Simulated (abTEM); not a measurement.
# VRu seen along [110] in a scanning transmission electron microscope

VRu, cubic, space group Pm3̄m (No. 221); a = 3.008 Å. Multislice simulation (abTEM) with 200 keV electrons focused to a probe of 21 mrad half-angle, through 34 Å of crystal along [110], averaged over 2 snapshots of vibrating atoms. The potential is that of free atoms plus the change by bonding from a PBE density from GPAW (a 450 eV cutoff and 8 × 8 × 8 k-points). Columns that are equal by symmetry are averaged. Symbols in the lower left quarter mark the atom columns.

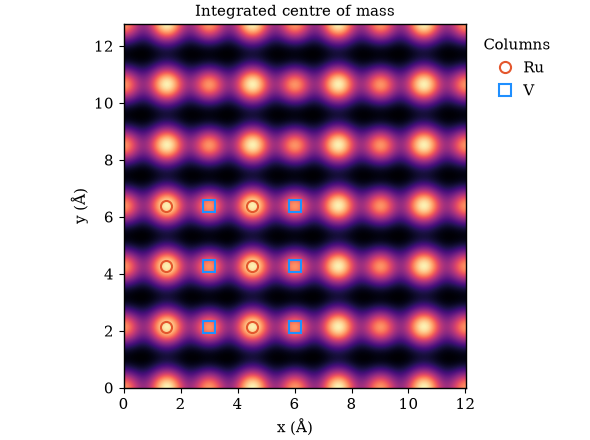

The integrated centre-of-mass signal is built from the deflection of the beam and is bright on the atoms; here the Ru column is the brightest and V the faintest of the columns.

The structure is taken as given: this run doesn't tell whether it is the form that the compound takes at room conditions.

Run time: 10 s on 1 thread of Arm Neoverse V1, shared host (abTEM, STEM image, VRu).
